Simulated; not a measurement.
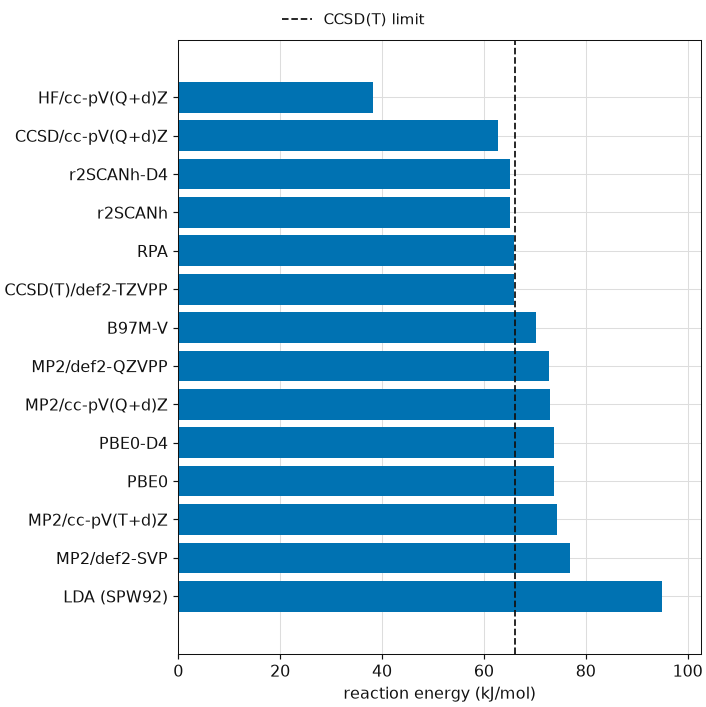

Electronic reaction energy of CH₄ (C) + SiH₃ ([SiH3]) [doublet] → CH₃ ([CH3]) [doublet] + SiH₄ ([SiH4]) (SMILES in brackets) at several levels (functionals in def2-TZVPP unless a basis is named), isolated molecules at PBE0-D4 triple-zeta geometries, minima by their frequencies, no zero-point or thermal terms. The line is frozen-core CCSD(T) at the basis limit (scheme: direct). RPA holds a correlation term that converges slowly with the basis, so part of the distance to the limit is basis error. No dispersion term is added to r2SCANh and PBE0. The distance of CCSD/cc-pV(Q+d)Z, CCSD(T)/def2-TZVPP, MP2/def2-QZVPP, MP2/cc-pV(Q+d)Z, MP2/cc-pV(T+d)Z and MP2/def2-SVP to the limit includes basis error.

Q: What do zero-point energy and temperature add?

A: Zero-point change −13.2 kJ/mol; at 298.15 K and 1 bar the CCSD(T) limit plus thermal terms gives an enthalpy of reaction of 53.5 and a free energy of 54.6 kJ/mol (harmonic PBE0-D4 modes, ideal gas).

Q: Give the values.

A:
| level | kJ/mol | less CCSD(T) limit |
| --- | --- | --- |
| HF/cc-pV(Q+d)Z | 38.2 | −27.9 |
| CCSD/cc-pV(Q+d)Z | 62.7 | −3.4 |
| r2SCANh-D4 | 65.2 | −0.9 |
| r2SCANh | 65.2 | −0.9 |
| RPA | 65.8 | −0.2 |
| CCSD(T)/def2-TZVPP | 65.9 | −0.2 |
| B97M-V | 70.1 | 4.1 |
| MP2/def2-QZVPP | 72.8 | 6.8 |
| MP2/cc-pV(Q+d)Z | 73.1 | 7.0 |
| PBE0-D4 | 73.8 | 7.7 |
| PBE0 | 73.8 | 7.7 |
| MP2/cc-pV(T+d)Z | 74.4 | 8.4 |
| MP2/def2-SVP | 76.9 | 10.9 |
| LDA (SPW92) | 95.0 | 28.9 |
| CCSD(T) limit | 66.1 | 0.0 |
